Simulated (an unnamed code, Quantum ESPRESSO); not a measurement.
# Thickness dependence of 1T-CaF2, part 4 of 7

What does each added layer of 1T-CaF2 bring in screening, and what does it do to the gap?

Quantum ESPRESSO 7.5; plane-wave DFT, LDA, GBRV ultrasoft pseudopotentials; geometry by the unnamed code with PAW datasets.

So far. Step 3 (SCF with pw.x, 1 layer: no field): The run needed 12 iterations to bring the estimated error under 1e-09 Ry; the largest force on any atom, held or free, is 0.49 eV/Å. Step 6 (Electrostatic potential, 1 layer): The slope in the vacuum is 0.100 eV/Å for an applied 0.10 V/Å, as it should be.

### 9. Geometry from the unnamed code, 2 layers

Level of this step: plane-wave DFT, PBE-D3(BJ), unnamed-code PAW (unnamed code).

System of this step: 1T-CaF2, 2 layers, AA stacking. The cell holds 6 atoms: 4 F and 2 Ca. Cell: a = 3.580 Å, b = 3.580 Å, c = 23.976 Å, α = 90.0°, β = 90.0°, γ = 120.0°. It derives from CaF2. Vacuum lies along c.

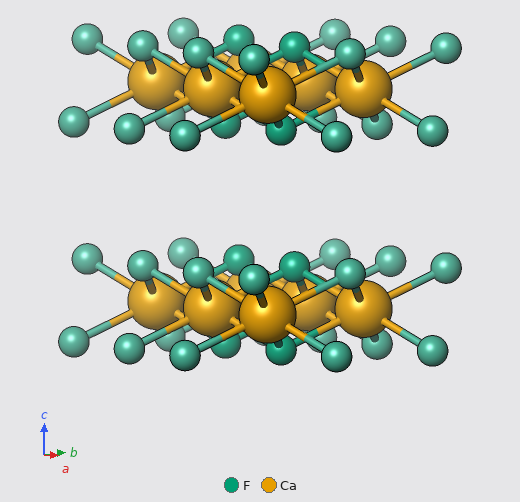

The cell of this step (fluorine teal, calcium orange). 2×1×1 cells are drawn. Some periodic images of atoms are drawn too.

input.yaml

```yaml
crystal:
  lattice:
    - [3.58, 0.0, 0.0]
    - [-1.79, 3.1003709455, 0.0]
    - [0.0, 0.0, 23.975890459]
  atoms:
    - { symbol: F, position: [0.6666666667, 0.3333333333, 0.3545228076] }
    - { symbol: Ca, position: [0.0, 0.0, 0.3928518372] }
    - { symbol: F, position: [0.3333333333, 0.6666666667, 0.4311808668] }
    - { symbol: F, position: [0.6666666667, 0.3333333333, 0.5688191332] }
    - { symbol: Ca, position: [0.0, 0.0, 0.6071481628] }
    - { symbol: F, position: [0.3333333333, 0.6666666667, 0.6454771924] }
kpoints:
  mp_grid: { grid: [12, 12, 1] }
hamiltonian:
  xc: pbe
  dispersion: d3bj
scf:
  occupations: { method: fermi_dirac, width: 0.05 }
  convergence: { dr2_threshold: 1.0e-08 }
efield:
  axis: 3
  dipole_correction: true
  ramp_position: 0.97
  ramp_width: 0.04
relax:
  f_tol: 0.01
  cell: { fix: [c, alpha, beta] }
output:
  write_potential: true
  write_density: true
  volumetric_format: npy
```

Started as:

```console
$ dft run input.yaml --threads 4 --pin off --max-ram 8192MiB --backend cpu --events-out ev --progress --plain --runs-dir out
```

Numbers of over 12 decimals in the logs are rounded to 6 here.

What it wrote:

```text
[...]
Crystal: 6 atoms, lattice volume = 266.116 Å³
Basis set: ecut = 420 eV, 5091 PW (Γ), exchange–correlation on 48×48×324 points (8 copies of the dense FFT grid, shifted against one another)
Bands: 30, of which v1, the nominal top of the filled ones, is band 24 counted from 1 (23 counted from 0)
Symmetry: 6 space group operations
k-points: 19 of 144 (time reversal used)
[...]
SCF iter   1: F=—  HF=-6879.314386 eV  |F-HF|=—  |Δ(HF+E_count)|=         —  Δρ=8.92e-4  dr2=3.33e-3  ethr=1.77e-3  p=0.000 e·Å  D=5.66e-5 V/Å  ΔV_dip=-0.00 eV  dr2_dipole=5.98e-10  V_vac-E_F(+/−)=5.04/5.04 eV  ⟨swp⟩=13.7  Hψ=3876  notcnv=0
[...]
SCF iter   7: F=-6879.315098 eV  HF=-6879.315098 eV  |F-HF|=1.27e-9  |Δ(HF+E_count)|=   6.83e-8  Δρ=1.81e-6  dr2=5.19e-9  ethr=2.08e-11  p=0.000 e·Å  D=2.18e-6 V/Å  ΔV_dip=-0.00 eV  dr2_dipole=1.93e-12  V_vac-E_F(+/−)=5.16/5.16 eV  ⟨swp⟩=7.1  Hψ=3888  notcnv=0
SCF 1 converged in 7 iterations: F = -6879.315098 eV  dr2 = 5.19e-9
[...]
relax step   1: F+E_penalty+E_count = -6879.31509821 eV  Δ(F+E_penalty+E_count) = +0.000e0 eV  max|allowed force component| = 3.289e-1 eV/Å  Δτ_max = 0.0000 Å  P = +0.713 GPa  Ω = 266.116 Å³  fix = [c, alpha, beta]  reactions: c +0.493 GPa  (7 SCF iters, accepted)
Crystal: 6 atoms, lattice volume = 264.998 Å³
[...]
SCF iter   8: F=-6879.364389 eV  HF=-6879.364389 eV  |F-HF|=8.12e-9  |Δ(HF+E_count)|=   2.97e-7  Δρ=2.06e-6  dr2=4.40e-9  ethr=2.08e-11  p=0.000 e·Å  D=1.03e-6 V/Å  ΔV_dip=-0.00 eV  dr2_dipole=1.16e-12  V_vac-E_F(+/−)=5.33/5.33 eV  ⟨swp⟩=6.9  Hψ=3979  notcnv=0
SCF 2 converged in 8 iterations: F = -6879.364389 eV  dr2 = 4.40e-9
relax step   2: F+E_penalty+E_count = -6879.36438909 eV  Δ(F+E_penalty+E_count) = -4.929e-2 eV  max|allowed force component| = 6.013e-2 eV/Å  Δτ_max = 0.1915 Å  P = +0.003 GPa  Ω = 264.998 Å³  energy of the carried Pulay correction = +1.237e-3 eV  fix = [c, alpha, beta]  reactions: c -0.281 GPa  (8 SCF iters, accepted)
Crystal: 6 atoms, lattice volume = 266.566 Å³
[...]
SCF iter   8: F=-6879.382801 eV  HF=-6879.382801 eV  |F-HF|=1.30e-8  |Δ(HF+E_count)|=   4.11e-7  Δρ=2.88e-6  dr2=9.08e-9  ethr=2.08e-11  p=0.000 e·Å  D=1.12e-6 V/Å  ΔV_dip=-0.00 eV  dr2_dipole=9.43e-13  V_vac-E_F(+/−)=5.29/5.29 eV  ⟨swp⟩=7.1  Hψ=4040  notcnv=0
SCF 3 converged in 8 iterations: F = -6879.382801 eV  dr2 = 9.08e-9
relax step   3: F+E_penalty+E_count = -6879.38280133 eV  Δ(F+E_penalty+E_count) = -1.841e-2 eV  max|allowed force component| = 7.160e-2 eV/Å  Δτ_max = 0.1949 Å  P = -0.111 GPa  Ω = 266.566 Å³  energy of the carried Pulay correction = -4.963e-4 eV  fix = [c, alpha, beta]  reactions: c -0.223 GPa  (8 SCF iters, accepted)
[...]
relax step   4: F+E_penalty+E_count = -6879.38180926 eV  Δ(F+E_penalty+E_count) = +9.921e-4 eV  max|allowed force component| = 3.248e-2 eV/Å  Δτ_max = 0.1498 Å  P = -0.014 GPa  Ω = 267.727 Å³  energy of the carried Pulay correction = -1.773e-3 eV  fix = [c, alpha, beta]  reactions: c +0.053 GPa  (9 SCF iters, accepted)
[...]
relax step   5: F+E_penalty+E_count = -6879.38468060 eV  Δ(F+E_penalty+E_count) = -2.871e-3 eV  max|allowed force component| = 1.679e-2 eV/Å  Δτ_max = 0.0602 Å  P = -0.002 GPa  Ω = 267.725 Å³  energy of the carried Pulay correction = -1.770e-3 eV  fix = [c, alpha, beta]  reactions: c +0.022 GPa  (8 SCF iters, accepted)
[...]
relax step   6: F+E_penalty+E_count = -6879.38533243 eV  Δ(F+E_penalty+E_count) = -6.518e-4 eV  max|allowed force component| = 4.775e-3 eV/Å  Δτ_max = 0.0163 Å  P = -0.010 GPa  Ω = 267.277 Å³  energy of the carried Pulay correction = -1.278e-3 eV  fix = [c, alpha, beta]  reactions: c -0.025 GPa  (7 SCF iters, accepted)
[...]
SCF iter   5: F=-6879.386708 eV  HF=-6879.386708 eV  |F-HF|=1.24e-9  |Δ(HF+E_count)|=   7.85e-8  Δρ=1.19e-7  dr2=1.36e-11  ethr=1.00e-12  p=0.000 e·Å  D=5.90e-7 V/Å  ΔV_dip=-0.00 eV  dr2_dipole=1.63e-14  V_vac-E_F(+/−)=5.23/5.23 eV  ⟨swp⟩=5.7  Hψ=3166  notcnv=0
SCF 7 converged in 5 iterations: F = -6879.386708 eV  dr2 = 1.36e-11
relax step   7: F+E_penalty+E_count = -6879.38670780 eV  Δ(F+E_penalty+E_count) = -1.375e-3 eV  max|allowed force component| = 4.756e-3 eV/Å  Δτ_max = 0.0000 Å  P = +0.003 GPa  Ω = 267.277 Å³  fix = [c, alpha, beta]  reactions: c -0.012 GPa  stress off target by 1.00e-2 GPa on what of the cell is left free  SCF on the basis re-selected at this cell (its energy is not comparable with the rows above)  (5 SCF iters)
[...]
SCF converged after 5 iterations
an eigenvalue changed by more than its tolerance at an iteration that met the thresholds in force, so the SCF went on 1 time: the last check found none over its tolerance
Free energy (F): -6879.386708 eV
[...]
Internal energy: -6879.386708 eV  (E = F + TS)
E sigma→0 (E₀):  -6879.386708 eV
Fermi energy:    -1.580896 eV
Dipole field:    D = 0.000000 V/Å  (p = 0.000001 e·Å, saw-weighted, corrected)
Work function:   Φ+ = 5.2286 eV   Φ− = 5.2286 eV
[...]
--- Forces (eV/Å), atoms counted from 1 ---
  atom   1  F      0.00000000     0.00000000     0.00445651
  atom   2  Ca    -0.00000000    -0.00000000    -0.00029271
  atom   3  F      0.00000000    -0.00000000    -0.00475655
  atom   4  F     -0.00000000     0.00000000     0.00475112
  atom   5  Ca     0.00000000     0.00000000     0.00029876
  atom   6  F      0.00000000    -0.00000000    -0.00445766
  max |Σ_I F_I| component: 5.39e-7 eV/Å
--- Stress (GPa, compression-positive) ---
        0.010028       0.000000       0.000000
        0.000000       0.010028      -0.000000
        0.000000      -0.000000      -0.012189
  P = ⅓ Tr σ = 0.0026 GPa (0.026 kbar)
--- Band table (eV; the first three rows and the last of 19) ---
  k-point 0: bands = [... 20 lower, -5.4169, -5.3633, -5.3633, -5.1835, 1.7810, 2.3988, 3.2327, 3.8707, ... 2 higher]
  k-point 1: bands = [... 20 lower, -5.4407, -5.4056, -5.3816, -5.1605, 1.9272, 2.5121, 3.2976, 3.9356, ... 2 higher]
  k-point 2: bands = [... 20 lower, -5.5054, -5.4341, -5.3574, -5.1382, 2.3132, 2.8262, 3.4510, 3.9556, ... 2 higher]
  k-point 18: bands = [... 20 lower, -5.5575, -5.4455, -5.4010, -5.4010, 3.4101, 4.0649, 4.0649, 4.1563, ... 2 higher]
--- Relaxed structure (6 steps of the walk, 6 accepted, 1 SCFs on fresh bases) ---
[...]
cell:  # Å, volume = 267.2767 Å³
    - [3.587797, 0, 0]
    - [-1.793898, 3.107123, 0]
    - [0, 0, 23.975890459]
  atoms:
    - { symbol: F, position: [0.666667, 0.333333, 0.368852] }
    - { symbol: Ca, position: [0, 0, 0.409121] }
    - { symbol: F, position: [0.333333, 0.666667, 0.449297] }
    - { symbol: F, position: [0.666667, 0.333333, 0.550703] }
    - { symbol: Ca, position: [0, 0, 0.590879] }
    - { symbol: F, position: [0.333333, 0.666667, 0.631148] }
```

Wall time 23 s (4 threads of Arm Neoverse V1, shared host); peak memory 0.56 GiB.

The steps of the relaxation:

```csv
step,energy less that of the first step (eV),largest force component (eV/Å),pressure (GPa),volume (Å³)
1,0.0000,0.3289,0.71,266.12
2,-0.0493,0.0601,0.00,265.00
3,-0.0677,0.0716,-0.11,266.57
4,-0.0667,0.0325,-0.01,267.73
5,-0.0696,0.0168,0.00,267.73
6,-0.0702,0.0048,-0.01,267.28
7*,-0.0716,0.0048,0.00,267.28
```

Relaxation steps marked * repeat the geometry before them on a plane-wave basis chosen anew for their cell, so energy and pressure can jump there.

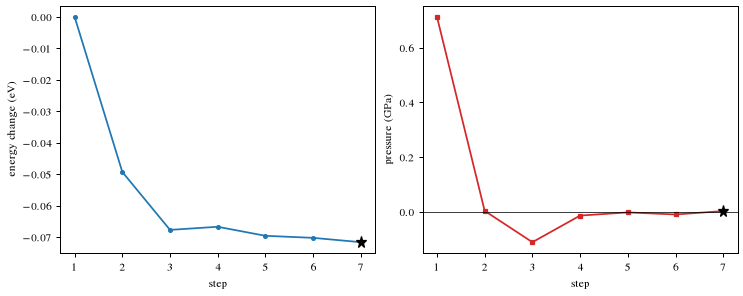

Energy and pressure along the relaxation. Stars mark steps on a basis chosen anew.

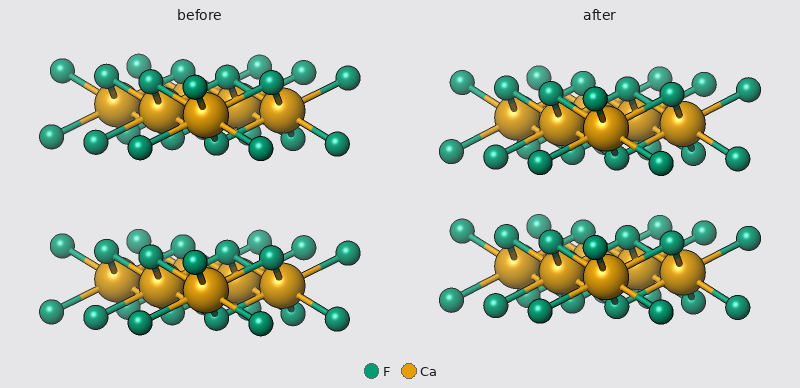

Before and after, at one scale.

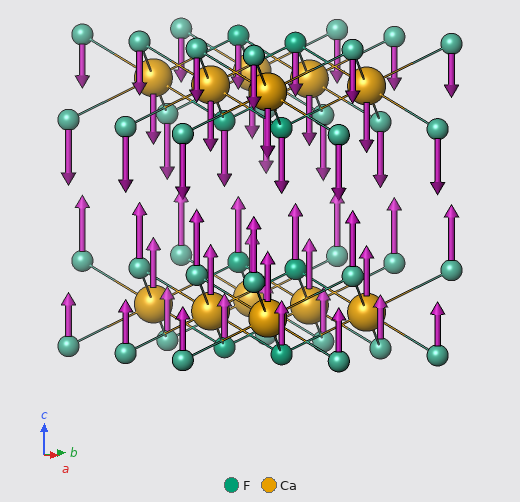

Displacements in the relaxation, exaggerated, measured against the changing cell; the longest in the cell stands for 0.43 Å. 2×1×1 cells are drawn. Some periodic images of atoms are drawn too.

| cell as run | before | after | change |
| --- | --- | --- | --- |
| a (Å) | 3.580 | 3.588 | +0.2 % |
| b (Å) | 3.580 | 3.588 | +0.2 % |

The atoms that moved most (Å, along periodic axes as changes of fractional coordinates times the final cell, across vacuum about the mean position):

```
atom     dx     dy      dz  length
  F3  0.000  0.000   0.434   0.434
  F4  0.000  0.000  -0.434   0.434
 Ca5  0.000  0.000  -0.390   0.390
 Ca2  0.000  0.000   0.390   0.390
  F6  0.000  0.000  -0.344   0.344
  F1  0.000  0.000   0.344   0.344
```

The relaxed structure:

```cif
data_structure
_symmetry_space_group_name_H-M 'P 1'
_symmetry_Int_Tables_number 1
_cell_length_a 3.5878
_cell_length_b 3.5878
_cell_length_c 23.9759
_cell_angle_alpha 90.000
_cell_angle_beta 90.000
_cell_angle_gamma 120.000
_cell_volume 267.28
loop_
_atom_site_label
_atom_site_type_symbol
_atom_site_fract_x
_atom_site_fract_y
_atom_site_fract_z
_atom_site_occupancy
F1 F 0.66667 0.33333 0.36885 1
Ca2 Ca 0.00000 0.00000 0.40912 1
F3 F 0.33333 0.66667 0.44930 1
F4 F 0.66667 0.33333 0.55070 1
Ca5 Ca 0.00000 0.00000 0.59088 1
F6 F 0.33333 0.66667 0.63115 1
```

Read from the output:

| Item | Value |
| --- | --- |
| free energy | -6879.3867 eV |
| Fermi energy | -1.581 eV |
| gap by band count | 6.919 eV |
| dipole along the normal | 6.52e-7 e·Å |
| vacuum level at the upper face over a Fermi level inside the gap | 5.229 eV |
| vacuum level at the lower face over a Fermi level inside the gap | 5.229 eV |

### 10. Ground state, 2 layers: no field

Level of this step: plane-wave DFT, LDA, GBRV ultrasoft pseudopotentials (Quantum ESPRESSO 7.5).

n2.f0.in

```
&control
  prefix = 'n2.f0'
  outdir = './out'
  pseudo_dir = './pseudo'
  calculation = 'scf'
  tprnfor = .true.
  tefield = .true.
  dipfield = .true.
/
&system
  ibrav = 0
  nat = 6
  ntyp = 2
  ecutwfc = 40
  ecutrho = 200
  occupations = 'smearing'
  smearing = 'fd'
  degauss = 0.004
  edir = 3
  emaxpos = 0.97
  eopreg = 0.04
  eamp = 0.0
  nbnd = 28
/
&electrons
  conv_thr = 1e-09
  mixing_beta = 0.4
  electron_maxstep = 120
  mixing_mode = 'plain'
/
ATOMIC_SPECIES
  F   18.9984  f_lda_v1.4.uspp.F.UPF
  Ca  40.0780  ca_lda_v1.uspp.F.UPF
CELL_PARAMETERS angstrom
  3.58779672837515 -0.00000000000000 -0.00000000000000
  -1.79389836418757 3.10712311038757 -0.00000000000000
  -0.00000000000000 -0.00000000000000 23.97589045900000
ATOMIC_POSITIONS crystal
  F   0.666666666667 0.333333333333 0.368852350869
  Ca  -0.000000000000 -0.000000000000 0.409121442850
  F   0.333333333333 0.666666666667 0.449297052074
  F   0.666666666667 0.333333333333 0.550702977985
  Ca  0.000000000000 0.000000000000 0.590878532500
  F   0.333333333333 0.666666666667 0.631147643720
K_POINTS automatic
  12 12 1 0 0 0
```

Started as:

```console
$ OMP_NUM_THREADS=1 mpirun -n 4 pw.x -nk 4 -in n2.f0.in > n2.f0.out
```

What it wrote:

```text
[banner, memory and clock lines left out]
Program PWSCF v.7.5 starts
[...]
number of electrons       =        48.00
     number of Kohn-Sham states=           28
     kinetic-energy cutoff     =      40.0000  Ry
     charge density cutoff     =     200.0000  Ry
[...]
number of k points=    74  Fermi-Dirac smearing, width (Ry)=  0.0040
[...]
Dense  grid:    86171 G-vectors     FFT dimensions: (  32,  32, 216)
[...]
negative rho (up, down):  3.538E-04 0.000E+00
[...]
Starting wfcs are   36 randomized atomic wfcs
[...]
negative rho (up, down):  5.326E-05 0.000E+00
[...]
estimated scf accuracy    <       0.78319465 Ry
[...]
negative rho (up, down):  2.113E-05 0.000E+00
[...]
estimated scf accuracy    <       0.06475405 Ry
[...]
negative rho (up, down):  1.573E-04 0.000E+00
[...]
estimated scf accuracy    <       0.01728846 Ry
[...]
negative rho (up, down):  2.034E-04 0.000E+00
[...]
estimated scf accuracy    <       0.00526691 Ry
[...]
negative rho (up, down):  2.511E-04 0.000E+00
[...]
estimated scf accuracy    <       0.00066058 Ry
[...]
negative rho (up, down):  2.774E-04 0.000E+00
[...]
estimated scf accuracy    <       0.00025769 Ry
[...]
negative rho (up, down):  2.927E-04 0.000E+00
[...]
estimated scf accuracy    <       0.00000223 Ry
[...]
negative rho (up, down):  3.015E-04 0.000E+00
[...]
estimated scf accuracy    <       0.00000019 Ry
[...]
negative rho (up, down):  3.068E-04 0.000E+00
[...]
estimated scf accuracy    <       0.00000018 Ry
[...]
negative rho (up, down):  3.100E-04 0.000E+00
[...]
estimated scf accuracy    <       0.00000012 Ry
[...]
negative rho (up, down):  3.118E-04 0.000E+00
[...]
Total length         43.4956 bohr
[...]
estimated scf accuracy    <          2.4E-09 Ry
[...]
negative rho (up, down):  3.146E-04 0.000E+00
[...]
Computed dipole along edir(3) :
        Dipole               -0.0000 Ry au,         -0.0000 Debye
        Dipole field         -0.0000 Ry au,
        Potential amp.        0.0000 Ry
        Total length         43.4956 bohr
[...]
the Fermi energy is    -1.3284 ev
!    total energy              =    -345.08257368 Ry
     estimated scf accuracy    <          2.9E-11 Ry
     smearing contrib. (-TS)   =       0.00000000 Ry
     internal energy E=F+TS    =    -345.08257368 Ry
[...]
one-electron contribution =   -2590.19643948 Ry
     hartree contribution      =    1304.34374127 Ry
     xc contribution           =     -60.33726952 Ry
     ewald contribution        =    1001.10739406 Ry
     electric field correction =       0.00000000 Ry
     convergence has been achieved in  12 iterations
     negative rho (up, down):  3.146E-04 0.000E+00
[...]
Total force =     0.034539     Total SCF correction =     0.000010
[...]
```

This step gave:

- free energy: -4695.0876 eV
- Fermi energy: -1.328 eV
- dipole along the normal: 0 e·Å
- valence top, on the run's zero: -5.502 eV
- conduction bottom, on the run's zero: 1.201 eV
- gap by band count: 6.703 eV

### 11. Electrostatic potential, 2 layers

n2.f0.pot.in

```
&inputpp
  prefix = 'n2.f0'
  outdir = './out'
  filplot = 'n2.f0.pot.dat'
  plot_num = 11
/
```

Started as:

```console
$ OMP_NUM_THREADS=1 mpirun -n 4 pp.x -in n2.f0.pot.in > n2.f0.pot.out
```

This step gave:

| Quantity | Value |
| --- | --- |
| slope of the potential above | 1.12e-5 eV/Å |
| upper vacuum line continued to the top atoms, over the valence top | 9.150 eV |
| slope of the potential below | -1.12e-5 eV/Å |
| lower vacuum line continued to the bottom atoms, over the valence top | 9.150 eV |
| vacuum level at the upper face over the valence top of the mesh | 9.150 eV |
| vacuum level at the lower face over the valence top of the mesh | 9.150 eV |

### 12. Ground state, 2 layers: field 0.1 V/Å

n2.f1.in is the input of step 10 with these lines changed:

```diff
@@ -1,3 +1,3 @@
 &control
-  prefix = 'n2.f0'
+  prefix = 'n2.f1'
   outdir = './out'
@@ -21,3 +21,3 @@
   eopreg = 0.04
-  eamp = 0.0
+  eamp = 0.00194469
   nbnd = 28
@@ -29,2 +29,3 @@
   mixing_mode = 'plain'
+  startingpot = 'file'
 /
```

Started as:

```console
$ cp -r out/n2.f0.save out/n2.f1.save
$ OMP_NUM_THREADS=1 mpirun -n 4 pw.x -nk 4 -in n2.f1.in > n2.f1.out
```

What it wrote:

```text
[banner, memory and clock lines left out]
Program PWSCF v.7.5 starts
[...]
number of electrons       =        48.00
     number of Kohn-Sham states=           28
     kinetic-energy cutoff     =      40.0000  Ry
     charge density cutoff     =     200.0000  Ry
[...]
number of k points=    74  Fermi-Dirac smearing, width (Ry)=  0.0040
[...]
Dense  grid:    86171 G-vectors     FFT dimensions: (  32,  32, 216)
[...]
The initial density is read from file :
[...]
negative rho (up, down):  3.146E-04 0.000E+00
[...]
Starting wfcs are   36 randomized atomic wfcs
[...]
negative rho (up, down):  3.146E-04 0.000E+00
[...]
estimated scf accuracy    <       0.00032253 Ry
[...]
negative rho (up, down):  3.146E-04 0.000E+00
[...]
estimated scf accuracy    <       0.00001778 Ry
[...]
negative rho (up, down):  3.146E-04 0.000E+00
[...]
estimated scf accuracy    <       0.00000098 Ry
[...]
negative rho (up, down):  3.146E-04 0.000E+00
[...]
estimated scf accuracy    <       0.00000014 Ry
[...]
negative rho (up, down):  3.146E-04 0.000E+00
[...]
estimated scf accuracy    <          8.7E-09 Ry
[...]
negative rho (up, down):  3.146E-04 0.000E+00
[...]
estimated scf accuracy    <          1.9E-09 Ry
[...]
negative rho (up, down):  3.146E-04 0.000E+00
[...]
Computed dipole along edir(3) :
        Dipole                0.0487 Ry au,          0.1239 Debye
        Dipole field          0.0003 Ry au,
        E field amplitude [Ha a.u.]:  1.9447E-03
        Potential amp.        0.1396 Ry
        Total length         43.4956 bohr
[...]
the Fermi energy is    -1.4013 ev
!    total energy              =    -345.08266812 Ry
     estimated scf accuracy    <          5.9E-10 Ry
     smearing contrib. (-TS)   =       0.00000000 Ry
     internal energy E=F+TS    =    -345.08266812 Ry
[...]
one-electron contribution =   -2590.19565133 Ry
     hartree contribution      =    1304.34298610 Ry
     xc contribution           =     -60.33722395 Ry
     ewald contribution        =    1001.10739406 Ry
     electric field correction =      -0.00017300 Ry
     convergence has been achieved in   7 iterations
     negative rho (up, down):  3.146E-04 0.000E+00
[...]
Total force =     0.035099     Total SCF correction =     0.000126
[...]
```

This step gave:

- free energy: -4695.0889 eV
- Fermi energy: -1.401 eV
- dipole along the normal: 0.02580 e·Å
- valence top, on the run's zero: -5.430 eV
- conduction bottom, on the run's zero: 1.196 eV
- gap by band count: 6.627 eV

### 13. Potential by pp.x, 2 layers

n2.f1.pot.in

```
&inputpp
  prefix = 'n2.f1'
  outdir = './out'
  filplot = 'n2.f1.pot.dat'
  plot_num = 11
/
```

Started as:

```console
$ OMP_NUM_THREADS=1 mpirun -n 4 pp.x -in n2.f1.pot.in > n2.f1.pot.out
```

Numbers from this step:

* slope of the potential above: 0.1000 eV/Å
* upper vacuum line continued to the top atoms, over the valence top: 9.203 eV
* slope of the potential below: 0.09999 eV/Å
* lower vacuum line continued to the bottom atoms, over the valence top: 8.993 eV

The slope in the vacuum is 0.100 eV/Å for an applied 0.10 V/Å, as it should be.

[end of part 4 of 7]

[Logs are printed without paths, hosts, clocks, repeated set-up lines and the standing remarks that a program may print on its own settings, such as how far it seeks lower states.]

[Hosts, paths, dates, database ids (printed as entryN), source tags and the programs' standing remarks are cut or masked in the printed files.]

[Maps of the electrostatic potential energy from the unnamed code leave out the sawtooth potential of an applied field or a dipole correction, so their vacuum need not be flat; planar profiles and work functions include it.]
